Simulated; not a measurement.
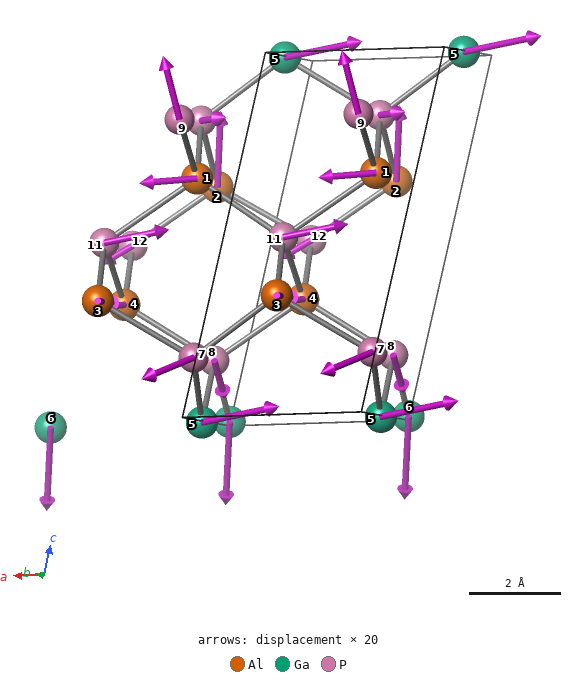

This is a relaxation of a crystal of Al₂GaP₃ (a generated structure, set up in P1) (coarse preliminary run). The starting structure is drawn; purple arrows show the displacements (the part carried along by the change of the cell is left out), 20 times their true length.

Style: ball-and-stick. Shown: the cell of the calculation, repeated 2 × 1 × 1 with one cell outlined, from a free direction.

The calculation used DFT PBE, scalar-relativistic, plane waves, PAW.

Input file:
```yaml
crystal:
  lattice:
    - [3.9644988665, -0.0391062809, -0.0440213199]
    - [0.0782125617, -7.7964767238, 0.0195871036]
    - [-1.9084806865, 1.9894339146, -8.0119408014]
  atoms:
    - { symbol: Al, position: [0.3159153152, 0.6640906282, 0.6673990536] }
    - { symbol: Al, position: [0.3303836165, 0.1594694369, 0.6560638718] }
    - { symbol: Al, position: [0.6672994679, 0.846991491, 0.3330009996] }
    - { symbol: Al, position: [0.6570985411, 0.3274234232, 0.3341715305] }
    - { symbol: Ga, position: [0.02349725, 0.4945202548, -0.0015693979] }
    - { symbol: Ga, position: [0.0020971852, 1.0112728105, 0.010712678] }
    - { symbol: P, position: [0.0725178818, 0.7866926818, 0.1700513063] }
    - { symbol: P, position: [0.0866412759, 0.3000100655, 0.1730444109] }
    - { symbol: P, position: [0.4097127481, 0.954145396, 0.8237139997] }
    - { symbol: P, position: [0.4258121675, 0.454346001, 0.8324035861] }
    - { symbol: P, position: [0.7672027974, 0.6247320227, 0.4990813235] }
    - { symbol: P, position: [0.7418217534, 0.1263057883, 0.501926638] }
basis:
  ecutwfc: 420
kpoints:
  mp_grid: { grid: [4, 2, 4] }
hamiltonian:
  xc: pbe
scf:
  occupations: { method: gaussian, width: 0.1 }
  lower_state_search: "off"
output:
  forces: true
  stress: true
  eigenvalues: true
relax:
  adjacent_minimum: "off"
  f_tol: 0.025
  max_steps: 60
  cell: { stress_tol: 0.25 }
```

Command:
```bash
dft run input.yaml --threads 1 --pin off --max-ram 2560MiB --backend cpu --events-out ev --progress --plain --runs-dir out
```

> Describe the change and its energy.

The energy falls by 41.1 meV per atom in 2 accepted moves (3 points after the start). The largest force component goes from 1.3 to 0.022 eV/Å. Pressure: 1.34 GPa at the start and −0.01 GPa at the end. The SCF was repeated once at an unchanged geometry on a basis and grid sized afresh for the cell, which shifted the energy by 0.1 meV per atom at most. The largest move relative to the cell is that of Ga6, 0.11 Å along [0 −1 −1]. Largest moves by element: Ga 0.11 Å, Al 0.11 Å, P 0.07 Å. Cell: a 3.965 → 3.915 Å (−1.3 %), b 7.797 → 7.823 Å (+0.3 %), c 8.473 → 8.643 Å (+2.0 %), α 103.9° → 103.1°, β 102.5° → 102.9°, γ 88.9° → 90.0°. Volume +1.2 %. Among the contacts that change: Ga6–P9 2.513 → 2.392 Å, Al2–P12 2.276 → 2.385 Å, Al1–P11 2.491 → 2.386 Å, Al3–P12 2.287 → 2.387 Å. Bond angles that change, for instance: P8–Al4–P11 101.5° → 109.0°, Al3–P7–Ga6 102.3° → 109.2°, Al1–P11–Al4 103.1° → 108.9°. The space group, which depends on the tolerance, stays P1 (No. 1). The run took 43 s on 1 thread of Intel(R) Xeon(R) 6975P-C (Granite Rapids), on a shared host, peak memory 0.57 GiB.
